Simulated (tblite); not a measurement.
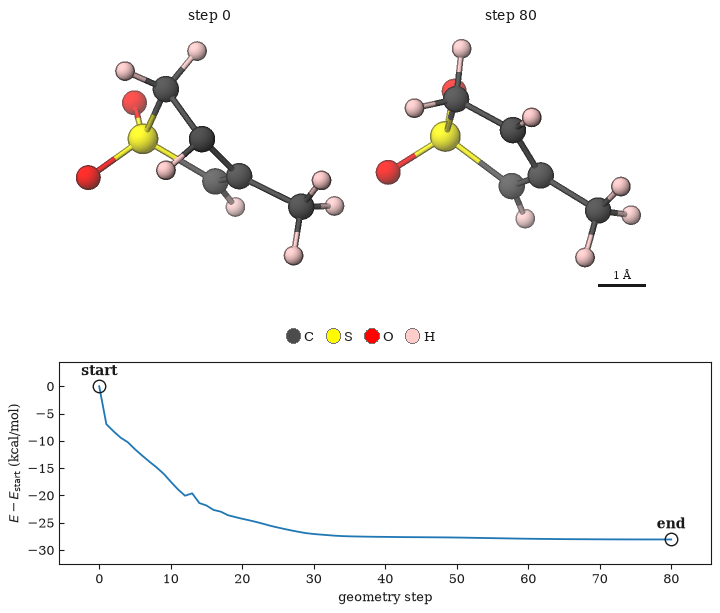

First and last geometry of a relaxation of C5H7O2S (multiplicity 2), with the history of the run. Style: ball-and-stick. Shown from a free direction.

Theory: tblite 0.8.0, GFN2-xTB geometry optimisation, gas phase. 

Q: Read the history and describe the run.

A: It converged. The atom that moves furthest after the best rigid fit is an H atom (1.82 Å). By element the largest moves are H 1.82 Å, O 0.64 Å, C 0.32 Å, S 0.20 Å. Near-neighbour distances that change, for instance: O–S 1.490 → 1.438 Å, C–C 1.437 → 1.386 Å, C–C 1.327 → 1.373 Å, C–C 1.512 → 1.473 Å. Among the angles between lasting bonds that change: C–C–H 105.9° → 120.6°, C–C–H 108.3° → 122.0°, S–C–C 95.7° → 102.9°. Over 80 geometry steps the energy falls by 28.1 kcal/mol.

Time and hardware: the GFN2-xTB geometry optimisation behind this (15 atoms in its input) took 0.53 s (wall time) on one thread of Arm Neoverse V1, with a peak memory of 0.18 GiB. The host was shared with other jobs.
